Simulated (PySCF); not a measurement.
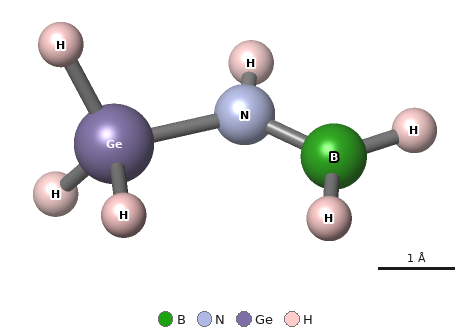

The structure (ball-and-stick view, seen at a tilt). Sticks mark near contacts. Bond lengths as drawn: B–H 1.21 Å, B–N 1.40 Å, Ge–H 1.53 to 1.54 Å, Ge–N 1.86 Å and H–N 1.02 Å.

# Core-level calculation of GeBNH6

System: GeBNH6, SMILES B[NH][GeH3].
Method: delta-SCF UKS PBE0, pcX-2 on the ionised atom, pcseg-1 elsewhere, spin-free X2C (PySCF 2.14.0).

The input
```
{"job": {"kind": "xps", "xc": "PBE0"}, "charge": 0, "multiplicity": 1}
B      1.573099    -0.046674    -0.261428
N      0.454653     0.072447     0.566399
Ge    -1.323723     0.002152     0.040007
H      1.416673    -0.217966    -1.451204
H      2.682900     0.021768     0.219815
H      0.620818     0.214342     1.558511
H     -2.045476    -1.077226     0.869037
H     -1.323497    -0.343489    -1.452507
H     -1.990070     1.366844     0.298604
```

The first line tells a small driver script what to run in PySCF; the rest is the geometry in Å.

Machine: 1 CPU thread, shared host.

Launched with:
```bash
OMP_NUM_THREADS=1 python <driver script> task.json out
```

The program's output
```
ground state, core basis on atom 0 (B), 116 functions
  cycle   1  E = -2176.85907072  |g| = 3.18e-01
  cycle   2  E = -2176.84527154  |g| = 4.11e-01
  cycle   3  E = -2176.88415671  |g| = 7.07e-02
  cycle   4  E = -2176.88533971  |g| = 1.67e-02
  cycle   5  E = -2176.88541615  |g| = 1.65e-03
  cycle   6  E = -2176.88541568  |g| = 2.31e-04
  E(ground) = -2176.88823674 Eh
hole in B 1s of atom 0
  cycle   1  E = -2169.30331940  |g| = 1.16e+00
  cycle   2  E = -2168.20100373  |g| = 1.59e+00
  cycle   3  E = -2169.62192635  |g| = 3.55e-01
  cycle   4  E = -2169.71013047  |g| = 1.03e-01
  cycle   5  E = -2169.71182792  |g| = 9.20e-02
  cycle   6  E = -2169.71578850  |g| = 1.95e-02
  cycle   7  E = -2169.71608267  |g| = 7.14e-03
  cycle   8  E = -2169.71626855  |g| = 4.45e-03
  cycle   9  E = -2169.71642209  |g| = 1.77e-03
  cycle  10  E = -2169.71644068  |g| = 4.06e-04
  E(ion) = -2169.71926350 Eh   <S^2> = 0.8180   hole on atom = 1.000   binding energy = 195.078 eV
ground state, core basis on atom 1 (N), 116 functions
  cycle   1  E = -2176.90375170  |g| = 7.43e-02
  cycle   2  E = -2176.90360001  |g| = 3.51e-02
  cycle   3  E = -2176.90356659  |g| = 3.78e-02
  cycle   4  E = -2176.90386737  |g| = 1.41e-03
  cycle   5  E = -2176.90386920  |g| = 1.48e-04
  E(ground) = -2176.90697019 Eh
hole in N 1s of atom 1
  cycle   1  E = -2161.33845309  |g| = 1.88e+00
  cycle   2  E = -2160.93061892  |g| = 1.93e+00
  cycle   3  E = -2162.02507435  |g| = 2.75e-01
  cycle   4  E = -2162.05013774  |g| = 4.67e-02
  cycle   5  E = -2162.05097466  |g| = 6.61e-03
  cycle   6  E = -2162.05099953  |g| = 2.21e-03
  cycle   7  E = -2162.05100475  |g| = 7.01e-04
  cycle   8  E = -2162.05100457  |g| = 1.94e-04
  E(ion) = -2162.05413977 Eh   <S^2> = 0.7618   hole on atom = 1.000   binding energy = 404.166 eV
```

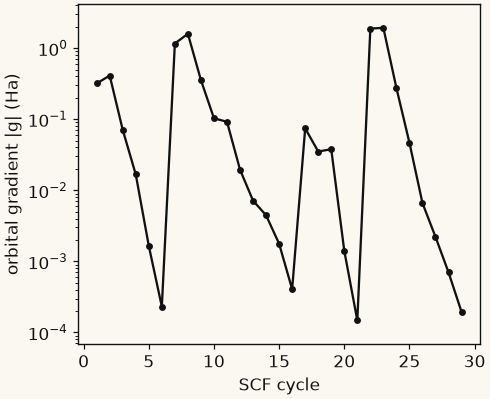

Convergence of the self-consistent field: orbital gradient |g| against the SCF cycle. All cycles printed in the log are drawn one after another.

Summary

| quantity | value |
| --- | --- |
| outcome | converged |
| wall time | 6.7 s |
| peak memory | 0.45 GiB |

Hardware used: one thread of Arm Neoverse V1. The machine was shared with other jobs.
